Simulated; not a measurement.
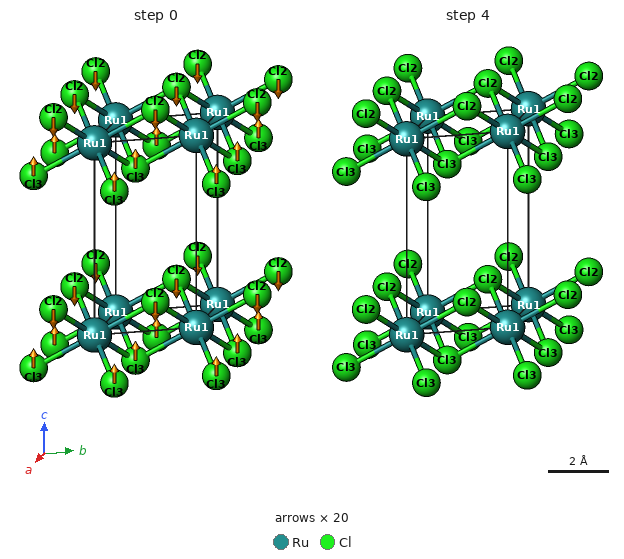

The structure of a crystal of RuCl₂ (built on the CdI2 type) before (left) and after (right) a relaxation, at one scale. The orange arrows give the displacements (the part carried along by the change of the cell is left out), magnified 20 times.

A ball-and-stick model of the cell of the calculation, seen slightly off an axis.

Case: volume × 1.070.

These are results of DFT PBE, scalar-relativistic, plane waves, PAW, not measurements. Settings: plane-wave cutoff 420 eV; k-point mesh 12 × 12 × 6; occupations gaussian; smearing width 0.05 eV; no spin polarisation; cell relaxed at fixed volume; force threshold 0.01 eV/Å; at most 40 steps.

What changed between the two?

Answer. After 3 accepted moves (4 points after the start) the energy has fallen by 4.2 meV per atom. Largest force component: 0.25 eV/Å at the start, 0.0002 eV/Å at the end. The pressure goes from −1.92 to −0.07 GPa. At 1 point the geometry stayed and the basis and grid were re-selected for the new cell (energy shift of less than 0.05 meV per atom at most each time). The largest moves relative to the cell, 0.035 Å, are those of Cl2 and Cl3. Cl3 goes along +c. Ru stays in place. The drawn cell changes at constant volume: a = b 3.635 → 3.600 Å (−1.0 %), c 6.651 → 6.784 Å (+2.0 %). Among the contacts that change: Ru1–Cl2 2.434 → 2.411 Å. The space group stays P-3m1 (No. 164). The run took 18 s on 2 threads of Arm Neoverse V2, on a shared host, peak memory 0.42 GiB.

Limits of the set-up: without a dispersion correction the spacing of layers or molecules that only dispersion holds together is unreliable.
